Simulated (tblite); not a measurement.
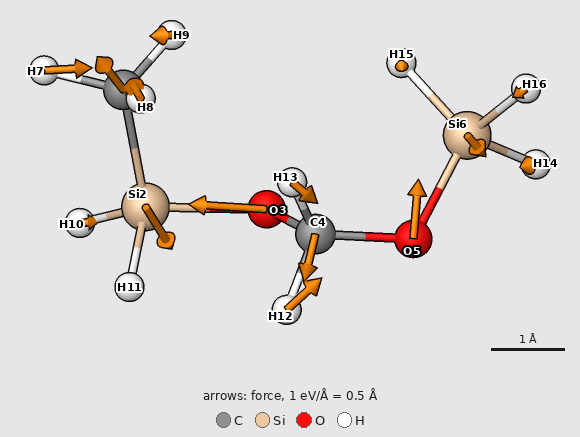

Starting geometry of C2H10O2Si2 with the computed forces as orange arrows. A ball-and-stick model, seen face on.

Method: tblite, GFN2-xTB geometry optimisation, gas phase. 

Is this structure relaxed? If not, where do the atoms go?

It isn't relaxed: the largest force vector, on an O atom, is 2.23 eV/Å. The final displacements have little in common with the starting forces (cosine between the two patterns 0.23). The energy falls by 104.0 kJ/mol in 295 geometry steps. The atom that moves furthest after the best rigid fit is an H atom (3.01 Å). By element the largest moves are H 3.01 Å, O 1.00 Å, Si 0.62 Å, C 0.59 Å. Near-neighbour distances that change, for instance: O–Si 1.728 → 1.639 Å, O–Si 1.693 → 1.630 Å, C–Si 1.838 → 1.899 Å, H–Si 1.499 → 1.455 Å. Among the angles between lasting bonds that change: Si–O–C 105.0° → 127.3°, O–Si–H 112.9° → 97.2°, C–O–Si 116.0° → 126.7°. Among other motions, groups turn about C–O by about 120°, C–O by about 110°, O–Si by about 45°. Cost: 2 s on 1 thread of Arm Neoverse V1, with other jobs on the host.
